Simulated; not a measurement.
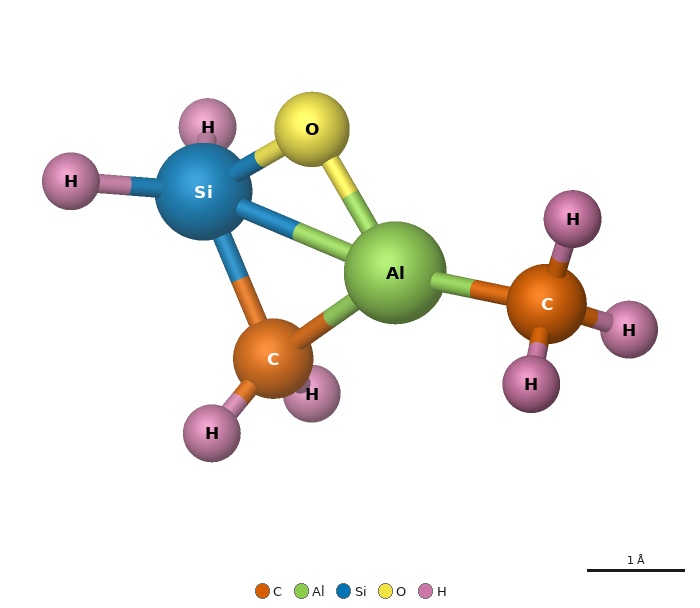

Starting geometry of the run.

Input file:

```yaml
crystal:
  periodic: [false, false, false]
  atoms:
    - {symbol: C, position_ang: [-1.507614, 0.729251, 1.786981]}
    - {symbol: Al, position_ang: [-0.335914, 0.047684, 0.404237]}
    - {symbol: C, position_ang: [0.922272, 0.624543, -1.004307]}
    - {symbol: Si, position_ang: [1.029379, -1.237050, -1.248851]}
    - {symbol: O, position_ang: [-0.050082, -1.607880, -0.031460]}
    - {symbol: H, position_ang: [-2.326545, 1.311723, 1.353418]}
    - {symbol: H, position_ang: [-1.944518, -0.082287, 2.373953]}
    - {symbol: H, position_ang: [-0.970759, 1.394772, 2.469473]}
    - {symbol: H, position_ang: [0.505414, 1.191348, -1.839489]}
    - {symbol: H, position_ang: [1.841138, 1.116033, -0.677734]}
    - {symbol: H, position_ang: [0.543046, -1.719629, -2.570548]}
    - {symbol: H, position_ang: [2.371182, -1.823908, -0.981771]}
basis:
  gaussian: {orbitals: "6-31G*"}
hamiltonian: {xc: {name: PBE}, dispersion: d4}
md: {timestep: 1 fs, n_steps: 50, ensemble: nvt_langevin, temperature: 700, initial_velocities: maxwell_boltzmann, friction: 0.01, seed: 558}
```

Command:

```sh
dft run in.yaml --threads 4 --pin off --events-out ev --progress --plain --max-ram 10444MiB
```

Result (its end):

```
mean field -18697.27838218 eV, -687.1123070746 hartree, gradient 2.4e-5 eV, S^2 0.000000; 1 other end points of the search recorded, 0 dependent functions left out
the calculation of the forces begins
reference -18697.27842830 eV, -687.1123087694 hartree; 27, 27 occupied and 70, 70 virtual orbitals, 1187 factors
md step    50: t =    50.00 fs  T =   665.5 K  F+E_penalty+E_count = -18697.53483553 eV  E_kin = 1.032195 eV  (28 SCF iters, 3 dispersion substeps)
Total energy: -18697.53488165 eV, -687.1217332564 hartree
Atom 0 at    -1.422780     0.748914     1.699911 Å, force     0.007826     2.302459    -0.854167 eV/Å
Atom 1 at    -0.230392     0.027888     0.404018 Å, force     0.281687    -0.864905    -0.611596 eV/Å
Atom 2 at     1.035731     0.342706    -1.089274 Å, force     1.213533     2.892945    -0.173977 eV/Å
Atom 3 at     0.981097    -1.502942    -1.292155 Å, force    -1.914829    -0.286052    -0.166708 eV/Å
Atom 4 at    -0.290174    -1.672322    -0.055410 Å, force     1.413368    -0.432848    -1.020369 eV/Å
Atom 5 at    -2.349640     1.081673     1.114135 Å, force     0.774331    -0.369742     0.841401 eV/Å
Atom 6 at    -1.662596     0.017874     2.469610 Å, force    -0.131913     0.150043     0.498182 eV/Å
Atom 7 at    -0.874733     1.718332     2.023374 Å, force    -1.082822    -1.272207     0.266515 eV/Å
Atom 8 at     0.352188     0.753034    -1.880971 Å, force     0.213672    -0.226190     0.103752 eV/Å
Atom 9 at     1.904421     1.140183    -1.079980 Å, force    -1.162193    -1.762438     0.121952 eV/Å
Atom 10 at     0.404734    -1.784502    -2.692420 Å, force     0.110497    -0.069330     0.528694 eV/Å
Atom 11 at     2.176459    -2.379572    -1.210273 Å, force     0.276843    -0.061734     0.466321 eV/Å
Dipole moment:     0.065423     0.531827     0.167392 e Å
```

Self-consistency was reached.

Cost: the run behind this (12 atoms in its input) took 56 s on 4 threads of Intel Xeon 6975P-C. The host was shared with other jobs. The program was a development build.
